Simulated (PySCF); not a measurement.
# Run report: C3H11GaS, NMR shielding calculation

- system: C3H11GaS
- method: GIAO BHandHLYP/def2-SVPD NMR shielding, non-relativistic, gas phase (PySCF 2.14.0)

The run did not end well. The geometry comes from this level: GFN2-xTB.

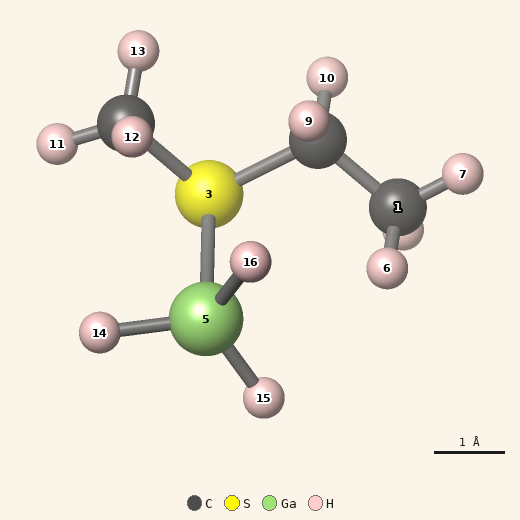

**Figure 1.** The structure as given in the input (ball-and-stick view, seen at a tilt; atoms are numbered from 1 in the order of the input). Sticks mark near contacts.

Input
```
{"job": {"kind": "nmr", "xc": "BHandHLYP", "basis": "def2-SVPD", "pop": true, "scf": {"conv": 1e-15, "max_cycle": 2}}, "charge": 0, "multiplicity": 1}
C      1.901361    -0.942155    -0.148493
C      1.222875     0.410713    -0.079178
S     -0.341149     0.374108    -1.039528
C     -1.219464     1.758671    -0.260478
Ga    -1.497347    -1.304152     0.348224
H      1.266831    -1.704044     0.314278
H      2.850023    -0.906177     0.383606
H      2.090343    -1.223924    -1.182482
H      0.966001     0.665333     0.950860
H      1.842961     1.194267    -0.515653
H     -2.128575     1.918608    -0.834288
H     -1.471962     1.507388     0.771906
H     -0.590912     2.642936    -0.305846
H     -2.956003    -0.851370     0.116096
H     -1.060510    -2.658094    -0.241677
H     -0.882073    -0.873166     1.711243
```

The first line tells a small driver script what to run in PySCF; the rest is the geometry in Å.

Hardware: 1 CPU thread, shared host.

Launch command:
```bash
OMP_NUM_THREADS=1 python <driver script> task.json out
```

Log
```
final grid: 117752 points
cycle   1  E = -2443.3744934171  dE = -2.656e-01  |g| = 3.710e-01  |ddm| = 4.601e+00
cycle   2  E = -2443.3925744137  dE = -1.808e-02  |g| = 3.063e-01  |ddm| = 8.008e-01
SCF not converged, last energy = -2443.3925744137
```

Outcome

- outcome: not converged
- total energy: −2443.392574 hartree
- HOMO: −8.40 eV
- LUMO: 0.48 eV
- dipole moment: 4.03 D
- wall time: 5.5 s
- peak memory: 0.79 GiB

Diagnosis

Some settings of this run were drawn to be unusual or wrong. The run did not converge. At least one of its steps failed, so the values that rest on that step are not results. Spin–orbit coupling is left out, which matters for the heavy atoms.

Hardware used: one thread of Arm Neoverse V1. The machine was shared with other jobs.
